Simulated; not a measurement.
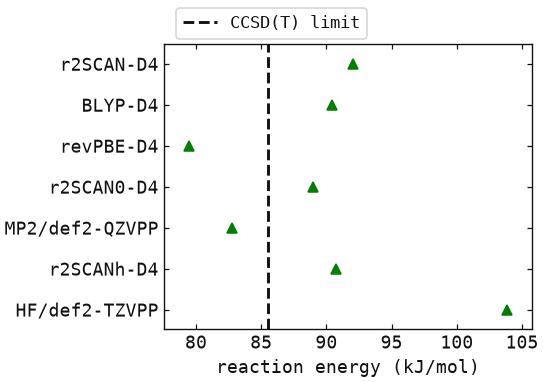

Electronic reaction energy of C₂H₉FSi₂ (CC[SiH](F)[SiH3]) + NH₃ (N) → C₂H₁₁NSi₂ (CC[SiH](N)[SiH3]) + HF (F) (SMILES in brackets) at several levels (functionals in def2-TZVPP unless a basis is named), isolated molecules at PBE0-D4 triple-zeta geometries, minima by their frequencies, no zero-point or thermal terms. The line is frozen-core CCSD(T) at the basis limit (MP2 extrapolated from triple and quadruple zeta, plus CCSD(T) less MP2 in a smaller set). The distance of MP2/def2-QZVPP to the limit includes basis error.

Q: Which level comes closest to the line (CCSD(T) limit), and which misses most?

A: Closest MP2/def2-QZVPP (82.8 kJ/mol), against 85.5 kJ/mol; farthest HF/def2-TZVPP (103.8 kJ/mol).

Q: Give the values.

A:
```tsv
level	kJ/mol	less CCSD(T) limit
r2SCAN-D4	92.0	6.5
BLYP-D4	90.4	4.9
revPBE-D4	79.5	−6.0
r2SCAN0-D4	89.0	3.4
MP2/def2-QZVPP	82.8	−2.8
r2SCANh-D4	90.7	5.2
HF/def2-TZVPP	103.8	18.3
CCSD(T) limit	85.5	0.0
```

Known limits of this run: one conformer of each flexible molecule.
